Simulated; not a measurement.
## Li2Sc (built on the sites of a database entry of ScCu2): heat capacity C_V against temperature, fitted and tested on a withheld row

System: Li2Sc (built on the sites of a database entry of ScCu2), 1 Sc and 2 Li in the cell, space group I4/mmm. Cell as run: a = 5.679, b = 5.679, c = 5.679 Å, angles 145.1, 145.1, 50.2°, 3 atoms. From the study “Li2Sc (built on the sites of a database entry of ScCu2): phonons and vibrational spectra”.

Method: DFT PBEsol, scalar-relativistic, plane waves, PAW. Settings shared by all rows: cutoff 420 eV, 20×20×20 k-mesh, 2×2×2 q-mesh, Methfessel-Paxton occupations, smearing width 0.2 eV. The q mesh stands for a supercell only 6.8 Å across, so branches between the solved wavevectors are rough. The phonon runs are without spin polarisation, although the cell has an odd electron count. The starting cell was built on a prototype and not taken from a measurement, so the phase need not exist. These are harmonic frequencies at zero temperature: anharmonic shifts, linewidths and thermal expansion are left out.

Harmonic thermodynamic functions per atom, from the density of states. Interpolated from a 2×2×2 q mesh, rough between the solved points.

The table, with one value held back:

```csv
temperature (K),heat capacity C_V (J/mol-atom/K)
0,0.00
50,4.73
100,11.48
200,19.31
300,22.10
400,23.27
500,23.84
600,24.17
700,?
800,24.50
900,24.59
1000,24.66
```

**Question.** Fit the rows given and predict the heat capacity C_V at temperature = 700 K.

**Law.** At high temperature the harmonic heat capacity approaches 3R as C_V = 3R (1 − Θ²/20T² + b/T⁴), a parabola in 1/T², with Θ the second-moment Debye temperature. Only rows above 0.85 × 3R are used. In symbols, C_V = c0 + c1 w + c2 w², w = 10⁴/T², with heat capacity C_V in J/mol-atom/K.

**Fit.** Least squares on 7 rows gives c0 = 24.937, c1 = -28.3061 and c2 = 25.0155.

```csv
temperature (K),w,computed,fit,computed − fit
300,0.11111,22.10,22.101,-0.001
400,0.0625,23.27,23.266,0.004
500,0.04,23.84,23.845,-0.005
600,0.027778,24.17,24.170,0.000
800,0.015625,24.50,24.501,-0.001
900,0.012346,24.59,24.591,-0.001
1000,0.01,24.66,24.656,0.004
```

The intercept, 24.94, stands against 3R = 24.94 J/(mol K). From the linear term, Θ = √(−20 × 10⁴ c1 / c0) = 476 K.

**Prediction.** At temperature = 700 K, w = 0.020408, so the law predicts 24.370 J/mol-atom/K. The computed value is 24.37 J/mol-atom/K, within one unit of its last digit of the prediction. The row lies between fitted rows, so this is an interpolation. The miss is of the size of the rounding of the printed values.

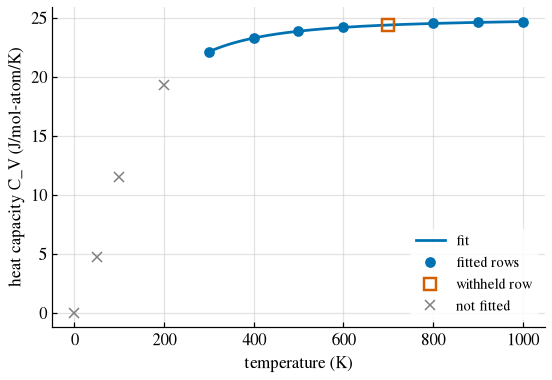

The rows, the fitted law and the withheld row.

The run (DFPT phonons, PBEsol, Li2Sc, 3 atoms, k-mesh 20×20×20, cutoff 420 eV, q-mesh 2×2×2) took 12 min on 8 threads of Arm Neoverse N1, shared host.

[Logs are printed without paths, hosts, clocks, repeated set-up lines and the standing remarks that a program may print on its own settings, such as how far it seeks lower states.]

[Hosts, paths, dates, database ids (printed as entryN), source tags and the programs' standing remarks are cut or masked in the printed files.]
